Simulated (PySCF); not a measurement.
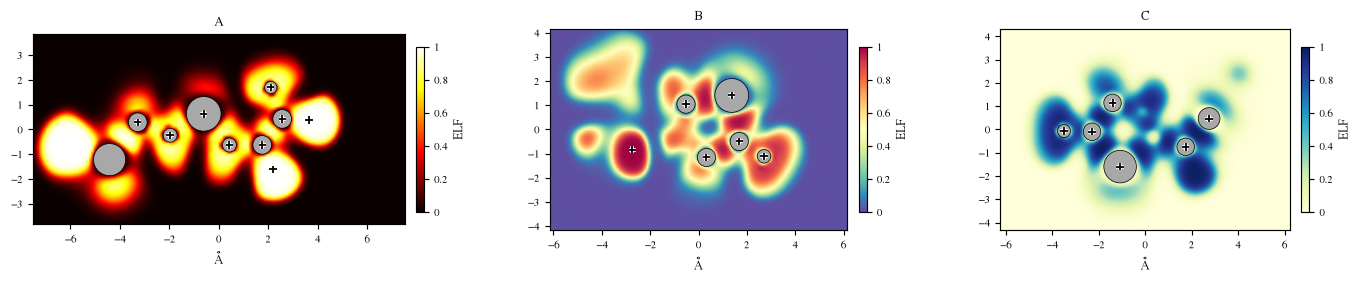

The ELF of 3 systems, each on a plane through atoms (crosses mark nuclei in the plane; grey discs cover the cores).

Level of theory: PySCF 2.14.0, PBE0/pcSseg-1, SCF density, gas phase, non-relativistic.

System 1: C₃H₉FO₂Si₂ (SMILES F/C=C\O[SiH2]OC[SiH3]), the plane of atoms O4, C3 and H10. Geometry: GFN2-xTB.

| atom | x (Å) | y (Å) | z (Å) |
| --- | --- | --- | --- |
| F | -3.5550 | -0.9458 | 0.2613 |
| C | -3.7173 | 0.3848 | 0.0872 |
| C | -2.6948 | 1.2096 | -0.0803 |
| O | -1.4031 | 0.9076 | -0.1055 |
| Si | -0.6796 | -0.5473 | 0.0487 |
| O | 0.8379 | -0.0251 | -0.0869 |
| C | 1.9928 | -0.8280 | -0.0089 |
| Si | 3.4544 | 0.3929 | -0.0176 |
| H | -4.7515 | 0.6826 | 0.1025 |
| H | -2.8987 | 2.2650 | -0.2142 |
| H | -1.0506 | -1.4485 | -1.0400 |
| H | -0.9310 | -1.1429 | 1.3590 |
| H | 2.0074 | -1.5227 | -0.8542 |
| H | 1.9531 | -1.4423 | 0.8957 |
| H | 3.3932 | 1.1717 | -1.2522 |
| H | 4.7059 | -0.3681 | 0.0487 |
| H | 3.3298 | 1.2685 | 1.1459 |

System 2: C₆H₁₃BO₂Si, the plane of atoms C7, C8 and O9. Geometry: GFN2-xTB.

```xyz
23

C    -2.2362   -1.5587   -0.6826
B    -1.8051   -0.2472    0.0677
C    -2.5805    1.1053   -0.1613
C    -0.5318   -0.2802    1.0237
C     0.6600    0.3719    0.3118
O     0.9015   -0.3427   -0.9115
C     2.0616    0.1078   -1.5483
C     3.1974    0.2535   -0.5467
O     4.3551    0.3771   -0.8550
Si    2.3634    0.2774    1.1902
H    -3.1607   -1.4790   -1.2490
H    -1.4405   -1.8155   -1.3821
H    -2.3230   -2.4110   -0.0109
H    -3.5910    1.0220    0.2387
H    -2.1200    1.9733    0.3047
H    -2.7025    1.3174   -1.2223
H    -0.6946    0.2839    1.9442
H    -0.2428   -1.2929    1.3052
H     0.3939    1.4104    0.0512
H     1.9056    1.1009   -2.0062
H     2.3088   -0.6042   -2.3384
H     2.7235    1.4548    1.9724
H     2.5532   -0.9976    1.8737
```

System 3: C₆H₁₀O₂SSi (SMILES CC(=S)C[C@H]1OCC(=O)[SiH2]1), the plane of atoms C5, Si10 and C8. Geometry: GFN2-xTB.

```xyz
20

C     2.4706    0.8782   -0.2403
C     2.0904   -0.5556   -0.2924
S     3.1319   -1.7414    0.1023
C     0.6739   -0.8747   -0.6362
C    -0.2239   -0.6890    0.6123
O    -0.3409    0.6725    1.0124
C    -1.2760    1.4027    0.2600
C    -2.5125    0.5693   -0.0308
O    -3.5390    1.0246   -0.4630
Si   -2.0431   -1.2624    0.3542
H     3.5090    0.9944    0.0577
H     1.8244    1.3863    0.4792
H     2.3173    1.3508   -1.2115
H     0.3111   -0.2293   -1.4393
H     0.5972   -1.9164   -0.9490
H     0.2707   -1.1782    1.4558
H    -1.5274    2.2960    0.8362
H    -0.8574    1.7255   -0.7069
H    -2.6511   -1.7136    1.5990
H    -2.2302   -2.1288   -0.8028
```

Match each panel to its system.

Answer. Panel A is system 1, C₃H₉FO₂Si₂: the plane holds F, C, O, Si and H. C–C (1.32 Å): the ELF peaks at about 0.95 between the atoms: a multiple bond. Panel B is system 3, C₆H₁₀O₂SSi: the plane holds C, O, Si and H. C–O (1.20 Å): the ELF peaks at about 0.85 between the atoms; a short, multiple covalent bond. Panel C is system 2, C₆H₁₃BO₂Si: the plane holds B, C, O and Si. C–O (1.20 Å): the ELF peaks at about 0.85 between the atoms: a short, multiple covalent bond.

Timing: 3 timed runs behind this (PBE0/pcSseg-1 NMR shielding; inputs of 17 to 23 atoms) needed 72 s to 2.3 min of wall time each, on one thread of Arm Neoverse N1. The hosts were shared with other jobs, which can slow a run.
